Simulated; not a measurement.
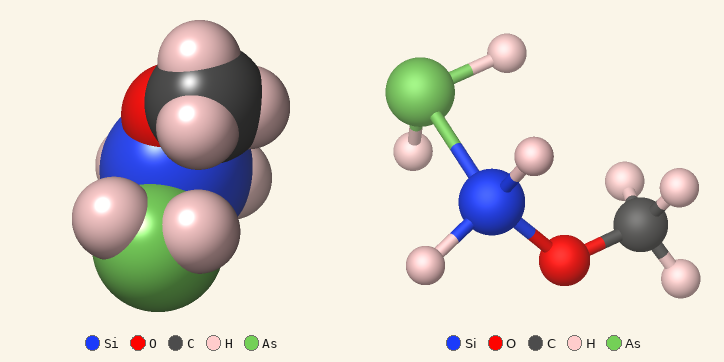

Figure made from data computed with an electronic-structure code.

Two views of one molecule.

What does the picture show?

It has 11 atoms: 1 carbon, 7 hydrogen, 1 arsenic, 1 oxygen and 1 silicon (CH7AsOSi). The point group is C1. Coordination: 1 Si tetrahedral; 1 O bent; 1 C tetrahedral; 1 As trigonal pyramidal.

Time and hardware: a run of the PBE0-D4/def2-TZVP relaxation behind this (11 atoms in its input) needed 10 s on 8 threads of Arm Neoverse V1. The host was shared, so the time is rough. The program was a development build.
